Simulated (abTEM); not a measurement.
# Atom columns of TiAl along [100]: a STEM simulation

TiAl (space group P4/mmm, No. 123), a = 2.832 Å and c = 4.070 Å. Multislice simulation (abTEM) with 300 keV electrons focused to a probe of 25 mrad half-angle, through 34 Å of crystal along [100], with the atoms at rest. The potential is that of free atoms plus the change by bonding from a PBE density from GPAW (a 700 eV cutoff and 14 × 14 × 10 k-points). The annular bright-field detector collects from 12 to 25 mrad.

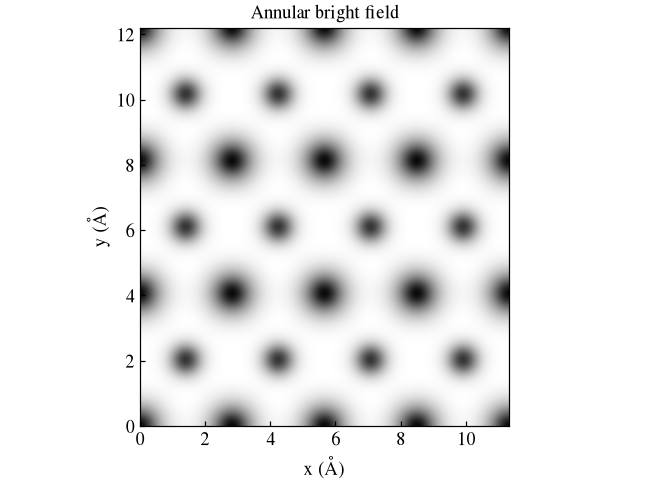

In the annular bright field atoms are dark: the Ti column lies about 25 % under the open gap and Al about 21 %.

The structure is taken as given: this run doesn't tell whether it is the form that the compound takes at room conditions.

Run time: 14 s on 1 thread of Arm Neoverse V2, shared host (abTEM, STEM image, TiAl).
